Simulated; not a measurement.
# Calculations on CH₅B and related structures

### Relaxation

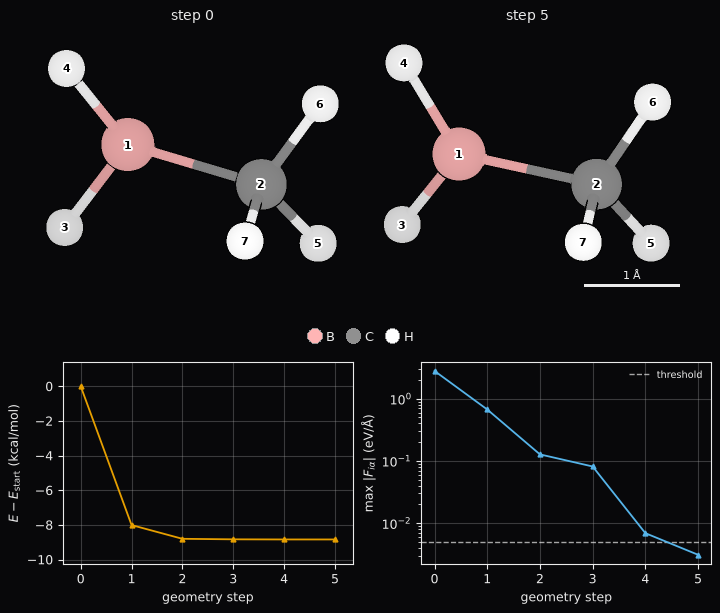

First and last geometry of a relaxation of CH₅B, with the history of the run. Style: ball-and-stick. Shown from a free direction.

Method: RKS PBE0-D4/def2-TZVP.

The input:
```yaml
crystal:
  periodic: [false, false, false]
  atoms:
    - {symbol: B, position_ang: [-0.062086, -0.646943, 0.102441]}
    - {symbol: C, position_ang: [1.091943, 0.282992, -0.467435]}
    - {symbol: H, position_ang: [-0.492010, -1.504768, -0.632471]}
    - {symbol: H, position_ang: [0.054964, -0.999920, 1.258827]}
    - {symbol: H, position_ang: [0.879158, 0.677365, -1.466115]}
    - {symbol: H, position_ang: [1.345400, 1.129276, 0.183920]}
    - {symbol: H, position_ang: [2.008623, -0.310807, -0.552889]}
basis:
  gaussian: {orbitals: def2-TZVP}
hamiltonian: {xc: pbe0, dispersion: d4}
relax: {f_tol: 0.005, max_steps: 200}
```

### Read the history and describe the run.

It converged. B1 moves most after the best rigid fit: 0.19 Å. Largest moves by element: B 0.19 Å, H 0.09 Å, C 0.01 Å. Some distances before and after: B1–C2 1.588 → 1.548 Å, B1–H3 1.209 → 1.199 Å, C2–H7 1.096 → 1.105 Å, C2–H6 1.098 → 1.091 Å. Bond angles that change, for instance: B1–C2–H7 108.6° → 103.4°, C2–B1–H4 116.2° → 120.9°, H3–B1–H4 114.0° → 118.1°. After 5 geometry steps the energy has fallen by 8.84 kcal/mol. Largest force component: 2.8 eV/Å at the start, 0.0031 eV/Å at the end. The run took about 9 core-seconds on a shared host.

### Relaxation

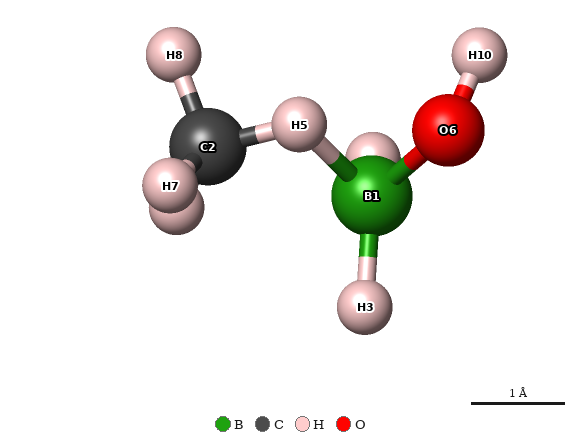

Starting structure of CH7BO (started from a transition state, displaced along its imaginary mode). Style: ball-and-stick. Shown at a tilt.

Theory: RKS PBE0-D4/def2-TZVP.

Input
```yaml
crystal:
  periodic: [false, false, false]
  atoms:
    - {symbol: B, position_ang: [-0.452162, -0.759515, 0.139378]}
    - {symbol: C, position_ang: [0.853408, 0.566122, -0.367400]}
    - {symbol: H, position_ang: [-0.400588, -1.491683, -0.825702]}
    - {symbol: H, position_ang: [0.038061, -1.184807, 1.163956]}
    - {symbol: H, position_ang: [-0.183024, 0.595628, -0.121857]}
    - {symbol: O, position_ang: [-1.659955, 0.055111, 0.243803]}
    - {symbol: H, position_ang: [0.825492, 0.963978, -1.373821]}
    - {symbol: H, position_ang: [1.241728, 1.262645, 0.365109]}
    - {symbol: H, position_ang: [1.558598, -0.289856, -0.384998]}
    - {symbol: H, position_ang: [-1.821456, 0.282478, 1.161433]}
basis:
  gaussian: {orbitals: def2-TZVP}
hamiltonian: {xc: pbe0, dispersion: d4}
relax: {f_tol: 0.005, max_steps: 200}
```

### Where does the relaxation end?

After 62 accepted moves (76 points after the start) the energy has fallen by 1.564 eV. Largest force component: 3.3 eV/Å at the start, 0.00083 eV/Å at the end. The line search rejected the trial steps at points 7, 9, 22, 28, 30, 31, 34, 37 and more of the run, counted from 0. The forces were under the threshold at step 74 (counted from 0), but the run went on from there. The largest move after the best rigid fit is that of H7, 1.30 Å. Largest moves by element: H 1.30 Å, B 0.85 Å, O 0.70 Å, C 0.67 Å. Some distances before and after: B1–H5 1.406 → 3.188 Å, B1–C2 1.928 → 3.417 Å, B1–O6 1.461 → 1.348 Å, C2–H5 1.066 → 1.090 Å. Bonds break: B1–H5 (1.41 → 3.19 Å). Among the angles between lasting bonds that change: H5–C2–H9 130.0° → 109.4°, H5–C2–H8 100.1° → 109.7°, H5–C2–H7 100.3° → 109.5°.

Step by step:

| step | E − E(0), eV | largest force component, eV/Å | note |
| --- | --- | --- | --- |
| 0 | 0.0000 | 3.3410 |  |
| 1 | -0.3990 | 1.8670 |  |
| 2 | -0.9809 | 1.5750 |  |
| 3 | -1.2975 | 1.0190 |  |
| 4 | -1.4609 | 0.8905 |  |
| 5 | -1.5112 | 0.8488 |  |
| 6 | -1.5337 | 0.3945 |  |
| 7 | -1.5098 | 0.5294 | rejected |
| 8 | -1.5595 | 0.0452 |  |
| 9 | -1.5562 | 0.1556 | rejected |
| 10 | -1.5602 | 0.0194 |  |
| 13 | -1.5612 | 0.0665 |  |
| 17 | -1.5620 | 0.0145 |  |
| 20 | -1.5623 | 0.0150 |  |
| 24 | -1.5625 | 0.0121 |  |
| 27 | -1.5627 | 0.0120 |  |
| 31 | -1.5626 | 0.0733 | rejected |
| 34 | -1.5626 | 0.0840 | rejected |
| 38 | -1.5630 | 0.0187 |  |
| 41 | -1.5630 | 0.0863 | rejected |
| 45 | -1.5633 | 0.0358 |  |
| 48 | -1.5632 | 0.1106 | rejected |
| 52 | -1.5634 | 0.0626 | rejected |
| 55 | -1.5638 | 0.0194 |  |
| 59 | -1.5640 | 0.0423 |  |
| 62 | -1.5640 | 0.0259 |  |
| 66 | -1.5642 | 0.0258 |  |
| 69 | -1.5642 | 0.0058 |  |
| 73 | -1.5643 | 0.0081 |  |
| 76 | -1.5643 | 0.0008 |  |

Final geometry:

```xyz
10

B    -0.9524   -1.3006    0.5608
C     1.2220    1.0119   -0.7033
H    -0.7546   -1.9854   -0.3997
H    -0.2469   -1.3326    1.5330
H     0.1887    1.2796   -0.9229
O    -2.0234   -0.4829    0.5149
H     1.8929    1.6914   -1.2282
H     1.4006    1.0849    0.3694
H     1.4103   -0.0092   -1.0349
H    -2.1371    0.0428    1.3107
```

After the run, drawn alike:

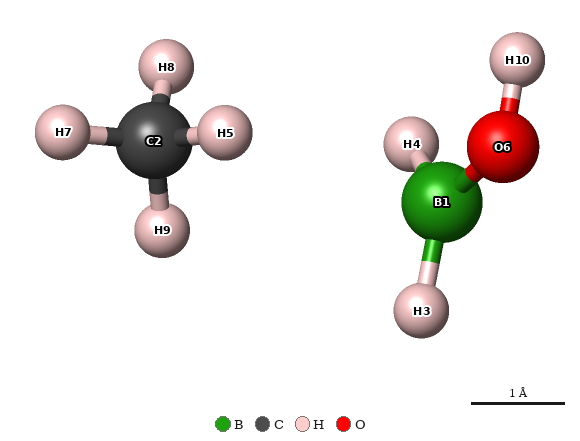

### Reaction

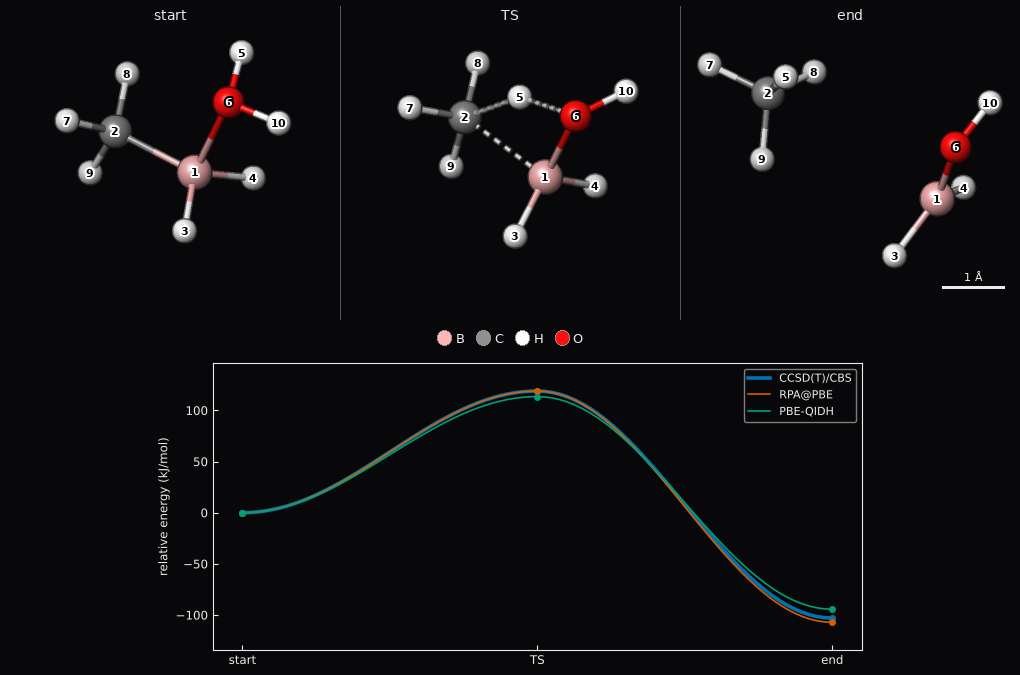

A reaction step of CH₇BO, with its energy diagram. Style: ball-and-stick. Shown at a tilt. Dashed sticks mark bonds that form or break.

Stationary points at PBE0-D4/def2-TZVP, single-point energies with CCSD(T)/CBS, RPA@PBE, PBE-QIDH (def2-TZVPP where no basis is named). The energies are electronic, without zero-point or thermal terms, and both ends are the minima reached downhill from the saddle, with any fragments still in contact. CCSD(T)/CBS stands for a frozen-core estimate: MP2 correlation extrapolated from def2-TZVPP and def2-QZVPP, CCSD(T) minus MP2 from the smaller set.

Describe the step and its energetics.

Answer. Counted by bonded pieces, the start holds CH₇BO and the end holds BH₃O + CH₄. From the start over the saddle to the end, a bond forms: C2–H5 (2.77 → 1.38 → 1.09 Å). Bonds break: B1–C2 (1.59 → 1.77 → 3.42 Å), H5–O6 (0.96 → 1.24 → 3.17 Å). Bonds that stay but change much: B1–O6 (1.72 → 1.58 → 1.35 Å). The saddle has one imaginary mode, 1346i cm⁻¹. With CCSD(T)/CBS the barrier is 119.0 kJ/mol from the start and 222.0 kJ/mol from the end, and the end lies 103.0 kJ/mol below the start.

```csv
level,barrier from the start (kJ/mol),barrier from the end (kJ/mol),the end less the start (kJ/mol)
CCSD(T)/CBS,119.0,222.0,−103.0
RPA@PBE,118.9,226.1,−107.1
PBE-QIDH,113.5,207.9,−94.4
```

Against CCSD(T)/CBS, RPA@PBE comes closest on the barrier from the start (0.0 kJ/mol) and PBE-QIDH misses most (−5.5 kJ/mol).
